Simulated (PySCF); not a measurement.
# TiBr3−: ligand-field states

Wanted: ligand-field states for TiBr3−.

Programs: PySCF 2.14.0, with routines of our own; each step states its level. All values are computed. Atoms count from 0.

## Step 1: The starting structure

4 atoms, charge -1, states of the metal's open shell are computed; geometry from: model geometry, bond lengths from ionic radii.

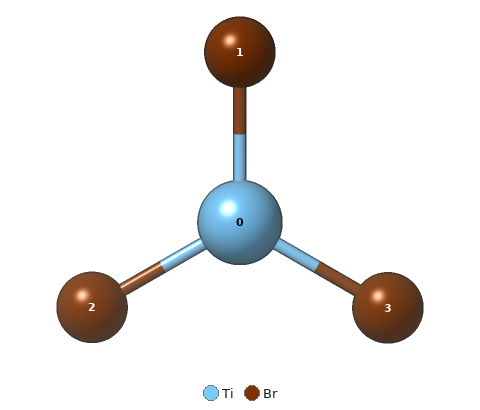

The starting geometry (titanium blue, bromine brown); sticks join atoms by distance alone.

## Step 2: Ligand-field states: state-averaged CASSCF in water

The job: settings as JSON, then the geometry in Å.

```
{"job": {"kind": "lf", "basis": {"metal": "x2c-TZVPall", "ligand": "x2c-SVPall"}, "nevpt": true, "solvent": "water"}, "charge": -1, "metal": "Ti", "open_shell": "d2"}
Ti     0.000000     0.000000     0.000000
Br     2.540000     0.000000     0.000000
Br    -1.270000     2.199705     0.000000
Br    -1.270000    -2.199705     0.000000
```

Method: state-averaged CASSCF of the metal d shell, SC-NEVPT2 on the averaged canonical orbitals, state-interaction spin-orbit coupling.

Started as:

```
OMP_NUM_THREADS=1 python lf_run.py task.json out
```

One launch serves the whole session: the jobs run in the order shown.

The log of the run:

```text
basis functions 144, electrons 128, active (2e, 5o)
stage 1: DIIS on the effective Fock matrix, level shift 0.30
cycle   1  E = -8664.4127069817  dE = -8.664e+03  max|g| = 5.757e-01
cycle   2  E = -8664.8940045283  dE = -4.813e-01  max|g| = 3.794e-01
cycle   3  E = -8665.0322430864  dE = -1.382e-01  max|g| = 9.064e-02
cycle   4  E = -8665.0787676645  dE = -4.652e-02  max|g| = 5.758e-02
cycle   5  E = -8665.0993271740  dE = -2.056e-02  max|g| = 4.348e-02
cycle   6  E = -8665.1081582145  dE = -8.831e-03  max|g| = 2.113e-02
cycle   7  E = -8665.1098150035  dE = -1.657e-03  max|g| = 1.308e-02
cycle   8  E = -8665.1104704800  dE = -6.555e-04  max|g| = 7.952e-03
cycle   9  E = -8665.1106846504  dE = -2.142e-04  max|g| = 4.472e-03
cycle  10  E = -8665.1107618599  dE = -7.721e-05  max|g| = 2.766e-03
cycle  11  E = -8665.1107828107  dE = -2.095e-05  max|g| = 2.406e-03
...
cycle  32  E = -8665.1107948661  dE = -8.749e-10  max|g| = 4.522e-05
cycle  33  E = -8665.1107948668  dE = -6.912e-10  max|g| = 3.716e-05
cycle  34  E = -8665.1107948672  dE = -4.657e-10  max|g| = 3.037e-05
cycle  35  E = -8665.1107948675  dE = -2.983e-10  max|g| = 2.515e-05
cycle  36  E = -8665.1107948677  dE = -1.928e-10  max|g| = 2.043e-05
cycle  37  E = -8665.1107948678  dE = -1.037e-10  max|g| = 1.839e-05
cycle  38  E = -8665.1107948679  dE = -6.730e-11  max|g| = 1.574e-05
cycle  39  E = -8665.1107948679  dE = -5.275e-11  max|g| = 1.387e-05
cycle  40  E = -8665.1107948680  dE = -4.002e-11  max|g| = 1.241e-05
stage 2: quasi-Newton rotations from the point of smallest gradient
cycle  42  E = -8665.1107948681  dE = -1.128e-10  max|g| = 3.604e-06
converged average energy = -8665.1107948681

 mult deg   label        CASSCF/cm-1   NEVPT2/cm-1
   3   2   3E''                0.3           0.3
   3   1   3A2'             -488.3          97.4
   3   2   3E'              2283.0        2184.1
   3   1   3A1''            3461.2        4205.2
   3   1   3A2''            3558.5        4269.1
   1   1   1A1'            10928.4        7833.1
   1   2   1E'              9297.5        7926.0
   1   2   1E''            11218.9        9046.2
   3   2   3E''            12221.8       10341.8
   1   1   1A1'            14940.0       13475.2
   1   2   1E''            14866.0       13493.0
   1   2   1E'             15635.9       13842.6
   1   1   1A1''           18718.2       17375.8
   3   1   3A2'            19084.1       17515.4
   1   1   1A2''           19087.1       17743.0
   1   2   1E'             23945.7       22762.5
   1   1   1A1'            41035.2       33884.5

spin-orbit levels / cm-1
      0.00  x1  3E'' 0.67 3A2' 0.33
     72.10  x1  3E'' 0.68 3A2' 0.31
     72.55  x1  3E'' 0.68 3A2' 0.32
    130.48  x1  3E'' 1.00
    195.17  x1  3E'' 1.00
    195.19  x1  3E'' 1.00
    349.89  x1  3A2' 0.69 3E'' 0.31
    350.11  x1  3A2' 0.68 3E'' 0.31
    390.02  x1  3A2' 0.67 3E'' 0.33
   2303.88  x2  3E' 1.00
   2351.32  x1  3E' 0.99
   2353.69  x1  3E' 0.99
   2397.12  x1  3E' 1.00
   2397.24  x1  3E' 1.00
   4289.97  x2  3A1'' 0.64 3A2'' 0.36
   4375.89  x1  3A1'' 1.00
   4439.70  x1  3A2'' 1.00
   4515.30  x2  3A2'' 0.64 3A1'' 0.36
   8001.85  x1  1A1' 1.00
   8091.58  x1  1E' 1.00
   8092.84  x1  1E' 1.00
   9211.91  x1  1E'' 1.00
   9212.21  x1  1E'' 1.00
  10489.25  x1  3E'' 1.00
  10493.43  x1  3E'' 1.00
  10509.33  x1  3E'' 1.00
  10510.63  x1  3E'' 1.00
  10529.82  x2  3E'' 1.00
  13644.80  x1  1A1' 1.00
  13659.22  x1  1E'' 1.00
```

It took 32 s on 1 thread of Arm Neoverse N1, shared host; peak memory 0.38 GiB.

In short:

```
             quantity    value
spin-orbit constant ζ  94 cm⁻¹
```

Powder susceptibility:

```
T (K)  χT (cm³ K/mol)  μ(eff)
    2           0.003    0.16
    5           0.008    0.25
   10           0.015    0.35
   20           0.035    0.53
   30           0.075    0.78
   50           0.205    1.28
   75           0.379    1.74
  100           0.534    2.07
  150           0.792    2.52
  200           0.989    2.81
  250           1.138    3.02
  300           1.254    3.17
```

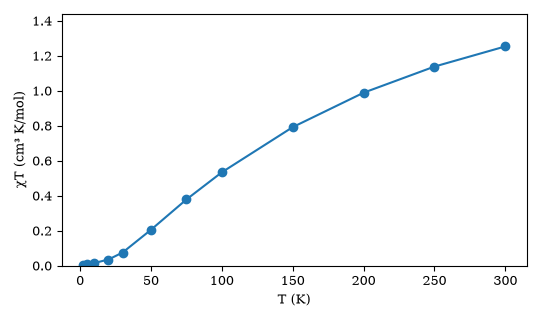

χT against temperature.

Orbitals, density, ELF and potential are computed afterwards from the orbital file.

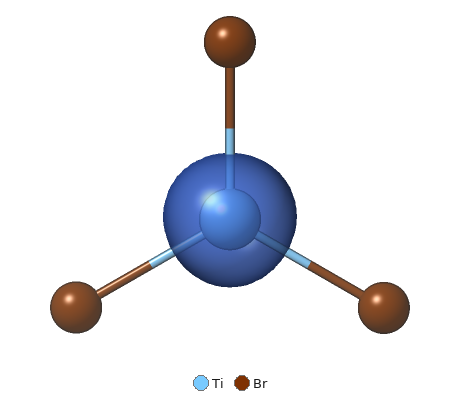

Spin density at ±0.07 e/Å³ (alpha excess blue, beta excess red).

In these pictures sticks join atoms by distance alone, so bonds to metals can be missing or extra.

## Step 3: Ligand-field states: state-averaged CASSCF (pyramidal angle at 95°) in water

The job: settings as JSON, then the geometry in Å.

```
{"job": {"kind": "lf", "basis": {"metal": "x2c-TZVPall", "ligand": "x2c-SVPall"}, "nevpt": true, "solvent": "water", "reuse": true}, "charge": -1, "metal": "Ti", "open_shell": "d2"}
Ti     0.000000     0.000000     0.000000
Br     2.530335     0.000000    -0.221376
Br    -1.265167     2.191334    -0.221376
Br    -1.265167    -2.191334    -0.221376
```

Method: state-averaged CASSCF of the metal d shell, SC-NEVPT2 on the averaged canonical orbitals, state-interaction spin-orbit coupling.

The log of the run:

```text
basis functions 144, electrons 128, active (2e, 5o)
start from the orbitals of the previous structure
stage 1: DIIS on the effective Fock matrix, level shift 0.30
cycle   1  E = -8664.6790944580  dE = -8.665e+03  max|g| = 1.069e+00
cycle   2  E = -8665.0629662651  dE = -3.839e-01  max|g| = 2.249e-01
cycle   3  E = -8665.1012811866  dE = -3.831e-02  max|g| = 8.559e-02
cycle   4  E = -8665.1078772854  dE = -6.596e-03  max|g| = 2.514e-02
cycle   5  E = -8665.1097515344  dE = -1.874e-03  max|g| = 1.550e-02
cycle   6  E = -8665.1101634961  dE = -4.120e-04  max|g| = 9.348e-03
cycle   7  E = -8665.1103270654  dE = -1.636e-04  max|g| = 5.472e-03
cycle   8  E = -8665.1103840950  dE = -5.703e-05  max|g| = 3.451e-03
cycle   9  E = -8665.1104030395  dE = -1.894e-05  max|g| = 2.254e-03
cycle  10  E = -8665.1104086957  dE = -5.656e-06  max|g| = 1.509e-03
cycle  11  E = -8665.1104107245  dE = -2.029e-06  max|g| = 9.907e-04
cycle  12  E = -8665.1104115011  dE = -7.766e-07  max|g| = 6.067e-04
cycle  13  E = -8665.1104118120  dE = -3.109e-07  max|g| = 3.734e-04
cycle  14  E = -8665.1104119260  dE = -1.139e-07  max|g| = 2.147e-04
cycle  15  E = -8665.1104119645  dE = -3.850e-08  max|g| = 1.290e-04
cycle  16  E = -8665.1104119785  dE = -1.403e-08  max|g| = 7.342e-05
cycle  17  E = -8665.1104119852  dE = -6.685e-09  max|g| = 4.182e-05
cycle  18  E = -8665.1104119880  dE = -2.803e-09  max|g| = 3.083e-05
cycle  19  E = -8665.1104119894  dE = -1.426e-09  max|g| = 2.314e-05
cycle  20  E = -8665.1104119900  dE = -6.221e-10  max|g| = 1.818e-05
cycle  21  E = -8665.1104119904  dE = -3.638e-10  max|g| = 1.420e-05
cycle  22  E = -8665.1104119906  dE = -1.801e-10  max|g| = 1.074e-05
cycle  23  E = -8665.1104119907  dE = -9.277e-11  max|g| = 8.640e-06
converged average energy = -8665.1104119907

 mult deg   label        CASSCF/cm-1   NEVPT2/cm-1
   3   2   3E                  0.3           0.3
   3   1   3A2              -522.7          52.5
   3   2   3E               2264.1        2185.8
   3   1   3A1              3521.4        4213.7
   3   1   3A2              3536.3        4250.4
   1   1   1A1             10968.4        7913.3
   1   2   1E               9305.3        7916.1
   1   2   1E              11236.5        9084.1
   3   2   3E              12236.1       10336.5
   1   2   1E              14848.8       13420.5
   1   1   1A1             14933.3       13463.7
   1   2   1E              15706.2       13940.5
   1   1   1A2             18686.3       17327.5
   3   1   3A2             18945.2       17359.3
   1   1   1A1             19043.0       17672.1
   1   2   1E              23808.2       22609.5
   1   1   1A1             40996.2       33828.1

spin-orbit levels / cm-1
      0.00  x1  3E 0.62 3A2 0.38
     69.80  x1  3E 0.61 3A2 0.39
     70.12  x1  3E 0.61 3A2 0.39
    146.02  x1  3E 1.00
    204.32  x2  3E 1.00
    332.18  x1  3A2 0.61 3E 0.39
    332.39  x1  3A2 0.61 3E 0.39
    373.22  x1  3A2 0.62 3E 0.38
   2320.13  x2  3E 1.00
   2366.39  x1  3E 0.99
   2366.77  x1  3E 0.99
   2409.49  x1  3E 1.00
   2409.54  x1  3E 1.00
   4302.96  x2  3A1 0.58 3A2 0.41
   4396.95  x1  3A1 1.00
   4433.58  x1  3A2 1.00
   4517.53  x2  3A2 0.58 3A1 0.42
   8094.52  x1  1E 1.00
   8094.55  x1  1A1 1.00
   8094.71  x1  1E 1.00
   9261.65  x1  1E 1.00
   9262.47  x1  1E 1.00
  10495.32  x1  3E 1.00
  10499.41  x1  3E 1.00
  10517.27  x1  3E 1.00
  10518.00  x1  3E 1.00
  10538.42  x2  3E 1.00
  13599.82  x1  1E 1.00
  13600.25  x1  1E 1.00
  13645.70  x1  1A1 1.00
```

It took 19 s on 1 thread of Arm Neoverse N1, shared host; peak memory 0.39 GiB.

From this job:

```
             quantity    value
spin-orbit constant ζ  94 cm⁻¹
```

Powder susceptibility:

```
T (K)  χT (cm³ K/mol)  μ(eff)
    2           0.003    0.15
   20           0.034    0.52
  100           0.518    2.04
  300           1.253    3.17
```

## Step 4: Ligand-field states: state-averaged CASSCF (pyramidal angle at 100°) in water

The job: settings as JSON, then the geometry in Å.

```
{"job": {"kind": "lf", "basis": {"metal": "x2c-TZVPall", "ligand": "x2c-SVPall"}, "nevpt": true, "solvent": "water", "reuse": true}, "charge": -1, "metal": "Ti", "open_shell": "d2"}
Ti     0.000000     0.000000     0.000000
Br     2.501412     0.000000    -0.441066
Br    -1.250706     2.166286    -0.441066
Br    -1.250706    -2.166286    -0.441066
```

With the program's defaults for keys left out, this is: state-averaged CASSCF of the metal d shell, SC-NEVPT2 on the averaged canonical orbitals, state-interaction spin-orbit coupling.

The log of the run:

```text
basis functions 144, electrons 128, active (2e, 5o)
start from the orbitals of the previous structure
stage 1: DIIS on the effective Fock matrix, level shift 0.30
cycle   1  E = -8664.6826961645  dE = -8.665e+03  max|g| = 9.819e-01
cycle   2  E = -8665.0620764215  dE = -3.794e-01  max|g| = 2.088e-01
cycle   3  E = -8665.1000761698  dE = -3.800e-02  max|g| = 7.896e-02
cycle   4  E = -8665.1066819902  dE = -6.606e-03  max|g| = 2.516e-02
cycle   5  E = -8665.1085571192  dE = -1.875e-03  max|g| = 1.511e-02
cycle   6  E = -8665.1089722283  dE = -4.151e-04  max|g| = 9.031e-03
cycle   7  E = -8665.1091398448  dE = -1.676e-04  max|g| = 5.325e-03
cycle   8  E = -8665.1091982083  dE = -5.836e-05  max|g| = 3.425e-03
cycle   9  E = -8665.1092175786  dE = -1.937e-05  max|g| = 2.228e-03
cycle  10  E = -8665.1092233670  dE = -5.788e-06  max|g| = 1.490e-03
cycle  11  E = -8665.1092254393  dE = -2.072e-06  max|g| = 9.793e-04
cycle  12  E = -8665.1092262474  dE = -8.081e-07  max|g| = 6.028e-04
cycle  13  E = -8665.1092265784  dE = -3.310e-07  max|g| = 3.699e-04
cycle  14  E = -8665.1092267054  dE = -1.270e-07  max|g| = 2.142e-04
cycle  15  E = -8665.1092267484  dE = -4.308e-08  max|g| = 1.303e-04
cycle  16  E = -8665.1092267638  dE = -1.539e-08  max|g| = 8.661e-05
cycle  17  E = -8665.1092267716  dE = -7.774e-09  max|g| = 6.147e-05
cycle  18  E = -8665.1092267751  dE = -3.454e-09  max|g| = 4.565e-05
cycle  19  E = -8665.1092267769  dE = -1.886e-09  max|g| = 3.310e-05
cycle  20  E = -8665.1092267777  dE = -7.985e-10  max|g| = 2.648e-05
cycle  21  E = -8665.1092267782  dE = -4.602e-10  max|g| = 1.977e-05
cycle  22  E = -8665.1092267785  dE = -2.510e-10  max|g| = 1.590e-05
cycle  23  E = -8665.1092267786  dE = -1.401e-10  max|g| = 1.248e-05
cycle  24  E = -8665.1092267787  dE = -9.641e-11  max|g| = 1.089e-05
cycle  25  E = -8665.1092267787  dE = -4.911e-11  max|g| = 8.622e-06
converged average energy = -8665.1092267787

 mult deg   label        CASSCF/cm-1   NEVPT2/cm-1
   3   1   3A2                 0.0           0.0
   3   2   3E                608.8          68.5
   3   2   3E               2832.0        2270.3
   3   1   3A1              4032.3        4131.9
   3   1   3A2              4368.5        4461.5
   1   2   1E               9946.0        7968.1
   1   1   1A1             11689.7        8212.0
   1   2   1E              11888.4        9248.6
   3   2   3E              12897.6       10403.8
   1   2   1E              15455.1       13371.3
   1   1   1A1             15535.8       13506.2
   1   2   1E              16503.2       14233.5
   3   1   3A2             19161.2       16983.8
   1   1   1A2             19211.5       17264.7
   1   1   1A1             19535.2       17547.0
   1   2   1E              24028.3       22244.1
   1   1   1A1             41504.1       33746.1

spin-orbit levels / cm-1
      0.00  x1  3A2 0.56 3E 0.44
     59.08  x1  3A2 0.62 3E 0.38
     59.18  x1  3A2 0.62 3E 0.38
    202.83  x1  3E 1.00
    241.92  x2  3E 1.00
    317.01  x1  3E 0.62 3A2 0.38
    317.18  x1  3E 0.62 3A2 0.38
    356.94  x1  3E 0.56 3A2 0.44
   2390.16  x2  3E 1.00
   2429.53  x1  3E 0.99
   2430.29  x1  3E 0.99
   2467.27  x1  3E 1.00
   2467.45  x1  3E 1.00
   4262.24  x2  3A1 0.93 3A2 0.07
   4294.60  x1  3A1 1.00
   4623.84  x1  3A2 1.00
   4646.87  x2  3A2 0.93 3A1 0.07
   8125.01  x1  1E 1.00
   8125.81  x1  1E 1.00
   8372.21  x1  1A1 1.00
   9404.70  x1  1E 1.00
   9405.08  x1  1E 1.00
  10538.52  x1  3E 1.00
  10542.31  x1  3E 1.00
  10565.20  x1  3E 1.00
  10565.39  x1  3E 1.00
  10588.59  x2  3E 1.00
  13530.15  x1  1E 1.00
  13530.53  x1  1E 1.00
  13667.17  x1  1A1 1.00
```

It took 20 s on 1 thread of Arm Neoverse N1, shared host; peak memory 0.39 GiB.

Warnings kept with the result: spin Hamiltonian not valid, low-lying orbital states.

In short:

```
             quantity    value
spin-orbit constant ζ  94 cm⁻¹
```

Powder susceptibility:

```
T (K)  χT (cm³ K/mol)  μ(eff)
    2           0.003    0.16
   20           0.043    0.58
  100           0.504    2.01
  300           1.245    3.15
```

(Continued in part 2 of 2.)
